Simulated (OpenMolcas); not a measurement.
# C3H12BP (SMILES [BH3-][P+](C)(C)C), step by step

Wanted: a single-point energy (HF/ANO-XS-MB), then a single-point energy (CASSCF(6,6)/ANO-XS-VDZP), then a single-point energy (CASPT2(6,6)/ANO-XS-VDZP) of C3H12BP. 

The calculation is run with OpenMolcas 26.06.

## Step 1: The system as given

The species is C3H12BP (17 atoms), meant as a singlet with charge 0. SMILES: `[BH3-][P+](C)(C)C`. Geometry: relaxed at GFN2-xTB.

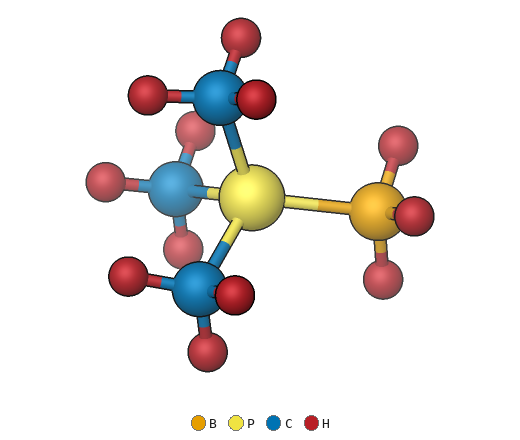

Viewed from a chosen angle; boron amber, phosphorus yellow, carbon blue, hydrogen red.

## Step 2: A single-point energy at HF/ANO-XS-MB (DKH2) (run 1)

The input, step1.inp:

```
&GATEWAY
 Coord
 17
 angstrom
 B       -0.431240       1.059350      -1.720290
 P       -0.029720       0.075320      -0.119260
 C        1.694770       0.194170       0.500390
 C       -0.276820      -1.742030      -0.204140
 C       -0.998890       0.519140       1.375720
 H       -0.199960       2.198450      -1.454780
 H        0.295190       0.609710      -2.552810
 H       -1.585090       0.847120      -1.934760
 H        1.839710      -0.396570       1.403410
 H        1.919160       1.238810       0.706010
 H        2.369630      -0.156120      -0.278150
 H       -0.031320      -2.225650       0.739610
 H        0.353360      -2.142400      -0.995920
 H       -1.316000      -1.940710      -0.458530
 H       -0.829170       1.570350       1.601320
 H       -0.717110      -0.089760       2.232770
 H       -2.056510       0.380810       1.159420
 Basis=ANO-XS-MB
 Group=NoSym

&SEWARD
 Relativistic=R02E00

&SCF
 PrOrbitals=1 1
```

Command:

```bash
$ export MOLCAS_MEM=1860
$ pymolcas step1.inp > step1.log
```

Log, cut to the lines that bear on the results:

```text
--- Start Module: gateway ---
[...]
--- Stop Module: gateway /rc=_RC_ALL_IS_WELL_ ---
--- Start Module: seward ---
[...]
      Basis functions           41
--- Stop Module: seward /rc=_RC_ALL_IS_WELL_ ---
--- Start Module: scf ---
[...]
       Convergence after   9 Iterations
[...]
::    Total SCF energy                               -486.3085461417
[...]
      Total spin, S                                     0.0000000000
[...]
      Total electronic charge=   50.000000
      Total            charge=   -0.000000
[...]
      Dipole Moment (debye):
      Origin of the operator (angstrom)=   -0.0066    0.0171   -0.0267
                   X=  1.1668E+00               Y= -2.8604E+00               Z=  4.6524E+00           Total=  5.5847E+00
      Quadrupole Moment (debye*angstrom):
[...]
--- Stop Module: scf /rc=_RC_ALL_IS_WELL_ ---
[...]
```

Wall time 1.8 s (1 thread of Arm Neoverse V2, shared host); peak memory 0.38 GiB.

## Step 3: The energy at CASSCF(6,6)/ANO-XS-VDZP (DKH2, RICD fitting) (run 2)

The input, step2.input:

```
>>> EXPORT MOLCAS_PRINT=2

&gateway
 coord
 17
 angstrom
 B       -0.431240       1.059350      -1.720290
 P       -0.029720       0.075320      -0.119260
 C        1.694770       0.194170       0.500390
 C       -0.276820      -1.742030      -0.204140
 C       -0.998890       0.519140       1.375720
 H       -0.199960       2.198450      -1.454780
 H        0.295190       0.609710      -2.552810
 H       -1.585090       0.847120      -1.934760
 H        1.839710      -0.396570       1.403410
 H        1.919160       1.238810       0.706010
 H        2.369630      -0.156120      -0.278150
 H       -0.031320      -2.225650       0.739610
 H        0.353360      -2.142400      -0.995920
 H       -1.316000      -1.940710      -0.458530
 H       -0.829170       1.570350       1.601320
 H       -0.717110      -0.089760       2.232770
 H       -2.056510       0.380810       1.159420
 basis=ANO-XS-MB
 group=NoSym

&seward
 relativistic=R02E00

&rasscf
 fileorb=$CurrDir/step1.ScfOrb
 alter=4
 1 10 23
 1 13 24
 1 21 25
 1 26 38
 spin=1
 nactel=6 0 0
 inactive=22
 ras2=6
 orblisting=Nothing
>>> COPY $Project.RunFile RUNFIL1
>>> COPY $Project.RasOrb INPORB

&gateway
 coord
 17
 angstrom
 B       -0.431240       1.059350      -1.720290
 P       -0.029720       0.075320      -0.119260
 C        1.694770       0.194170       0.500390
 C       -0.276820      -1.742030      -0.204140
 C       -0.998890       0.519140       1.375720
 H       -0.199960       2.198450      -1.454780
 H        0.295190       0.609710      -2.552810
 H       -1.585090       0.847120      -1.934760
 H        1.839710      -0.396570       1.403410
 H        1.919160       1.238810       0.706010
 H        2.369630      -0.156120      -0.278150
 H       -0.031320      -2.225650       0.739610
 H        0.353360      -2.142400      -0.995920
 H       -1.316000      -1.940710      -0.458530
 H       -0.829170       1.570350       1.601320
 H       -0.717110      -0.089760       2.232770
 H       -2.056510       0.380810       1.159420
 basis=ANO-XS-VDZP
 group=NoSym
 ricd

&seward
 relativistic=R02E00
>>> COPY $Project.RunFile RUNFIL2

&expbas

&rasscf
 fileorb=$Project.ExpOrb
 spin=1
 nactel=6 0 0
 inactive=22
 ras2=6
 orblisting=Nothing
 orbappear=Compact
```

Command:

```bash
$ export MOLCAS_MEM=1860
$ pymolcas step2.input > step2.log
```

Log, cut to the lines that bear on the results:

```text
--- Start Module: gateway ---
[...]
--- Stop Module: gateway /rc=_RC_ALL_IS_WELL_ ---
[...]
      Basis functions           41
[...]
      Number of active orbitals                  6
[...]
      Spin quantum number                      0.0
[...]
      Active orbitals                            6
[...]
      Number of CSFs                           175
[...]
      Number of root(s) required                 1
[...]
      Convergence after 14 iterations
[...]
      printout of CI-coefficients larger than  0.05 for root  1
      energy=    -486.340813
      conf/sym  111111     Coeff  Weight
             1  222000  -0.98639 0.97296
            13  220020   0.06816 0.00465
            16  220002   0.05459 0.00298
            27  u2d0ud   0.08912 0.00794
      Natural orbitals and occupation numbers for root  1
      sym 1:   1.979992   1.990770   1.974699   0.009427   0.022771   0.022342
      ************************************************************************************************************************
      *                                                    Final results                                                     *
[...]
::    RASSCF root number  1 Total energy:   -486.34081250
[...]
      Basis functions          134
[...]
--- Start Module: expbas ---
[...]
--- Stop Module: expbas /rc=_RC_ALL_IS_WELL_ ---
--- Start Module: rasscf ---
[...]
      Convergence after 21 iterations
[...]
      Natural orbitals and occupation numbers for root  1
      sym 1:   1.983068   1.989294   1.979882   0.010113   0.016935   0.020709
      ************************************************************************************************************************
      *                                                    Final results                                                     *
[...]
::    RASSCF root number  1 Total energy:   -486.89991374
[...]
      Total electronic charge=   50.000000
      Total            charge=   -0.000000
[...]
      Dipole Moment (debye):
      Origin of the operator (angstrom)=   -0.0066    0.0171   -0.0267
                   X=  1.1398E+00               Y= -2.8581E+00               Z=  4.6386E+00           Total=  5.5663E+00
      Quadrupole Moment (debye*angstrom):
[...]
--- Stop Module: rasscf /rc=_RC_ALL_IS_WELL_ ---
[...]
```

Wall time 17 s (1 thread of Arm Neoverse V2, shared host); peak memory 0.38 GiB.

## Step 4: The energy at CASPT2(6,6)/ANO-XS-VDZP (DKH2, RICD fitting, ipea shift 0.25 Eh, pt2 variant SS) (run 3)

The input, step3.inp:

```
* C3H12BP CASPT2
>>> EXPORT MOLCAS_PRINT=2

&gateway
  coord
  17
  angstrom
  B       -0.431240       1.059350      -1.720290
  P       -0.029720       0.075320      -0.119260
  C        1.694770       0.194170       0.500390
  C       -0.276820      -1.742030      -0.204140
  C       -0.998890       0.519140       1.375720
  H       -0.199960       2.198450      -1.454780
  H        0.295190       0.609710      -2.552810
  H       -1.585090       0.847120      -1.934760
  H        1.839710      -0.396570       1.403410
  H        1.919160       1.238810       0.706010
  H        2.369630      -0.156120      -0.278150
  H       -0.031320      -2.225650       0.739610
  H        0.353360      -2.142400      -0.995920
  H       -1.316000      -1.940710      -0.458530
  H       -0.829170       1.570350       1.601320
  H       -0.717110      -0.089760       2.232770
  H       -2.056510       0.380810       1.159420
  basis = ANO-XS-VDZP
  group = NoSym
  ricd

&seward
  relativistic = R02E00

&rasscf
  fileorb = $CurrDir/step2.RasOrb
  spin = 1
  nactel = 6 0 0
  inactive = 22
  ras2 = 6
  orblisting = Nothing
  orbappear = Compact

&caspt2
  imaginary = 0.2
```

Command:

```bash
$ export MOLCAS_MEM=1860
$ pymolcas step3.inp > step3.log
```

Log, cut to the lines that bear on the results:

```text
--- Start Module: gateway ---
[...]
--- Stop Module: gateway /rc=_RC_ALL_IS_WELL_ ---
[...]
      Basis functions          134
[...]
--- Start Module: rasscf ---
[...]
      Number of active orbitals                  6
[...]
      Spin quantum number                      0.0
[...]
      Active orbitals                            6
[...]
      Number of CSFs                           175
[...]
      Number of root(s) required                 1
[...]
      Convergence after  4 iterations
[...]
      printout of CI-coefficients larger than  0.05 for root  1
      energy=    -486.899914
      conf/sym  111111     Coeff  Weight
             1  222000  -0.98809 0.97631
            13  220020   0.05606 0.00314
            27  u2d0ud   0.08311 0.00691
      Natural orbitals and occupation numbers for root  1
      sym 1:   1.983067   1.989294   1.979883   0.010113   0.016935   0.020709
      ************************************************************************************************************************
      *                                                    Final results                                                     *
[...]
::    RASSCF root number  1 Total energy:   -486.89991374
[...]
      Total electronic charge=   50.000000
      Total            charge=   -0.000000
[...]
      Dipole Moment (debye):
      Origin of the operator (angstrom)=   -0.0066    0.0171   -0.0267
                   X=  1.1398E+00               Y= -2.8581E+00               Z=  4.6386E+00           Total=  5.5664E+00
      Quadrupole Moment (debye*angstrom):
[...]
--- Stop Module: rasscf /rc=_RC_ALL_IS_WELL_ ---
[...]
--- Start Module: caspt2 ---
[...]
      E2 (Variational):          -0.6401805715
      Total energy:            -487.5400943122
[...]
      Reference weight:           0.81271
[...]
::    CASPT2 Root  1     Total energy:   -487.54009431
[...]
--- Stop Module: caspt2 /rc=_RC_ALL_IS_WELL_ ---
[...]
```

Wall time 12 s (1 thread of Arm Neoverse V2, shared host); peak memory 0.15 GiB.

## Step 5: Outcome

| quantity | value |
| --- | --- |
| run 1, HF/ANO-XS-MB: total energy | -486.30855 Eh |
| run 1, HF/ANO-XS-MB: dipole moment | 5.58 D |
| run 1, HF/ANO-XS-MB: HOMO energy | -13.00 eV |
| run 1, HF/ANO-XS-MB: LUMO energy | 5.27 eV |
| run 1, HF/ANO-XS-MB: HOMO–LUMO gap | 18.27 eV |
| run 2, CASSCF(6,6)/ANO-XS-VDZP: total energy | -486.89991 Eh |
| run 2, CASSCF(6,6)/ANO-XS-VDZP: dipole moment (CASSCF density) | 5.57 D |
| run 3, CASPT2(6,6)/ANO-XS-VDZP: total energy | -487.54009 Eh |
| run 3, CASPT2(6,6)/ANO-XS-VDZP: dipole moment (CASSCF density) | 5.57 D |

In words: Mulliken charges (run 1, HF/ANO-XS-MB) run from -0.94 on C3 to +0.92 on P2. Mulliken charges (run 2, CASSCF(6,6)/ANO-XS-VDZP) run from -0.63 on C3 to +0.62 on P2. Mulliken charges (run 3, CASPT2(6,6)/ANO-XS-VDZP) of the CASSCF density run from -0.63 on C3 to +0.62 on P2; they depend strongly on the basis.
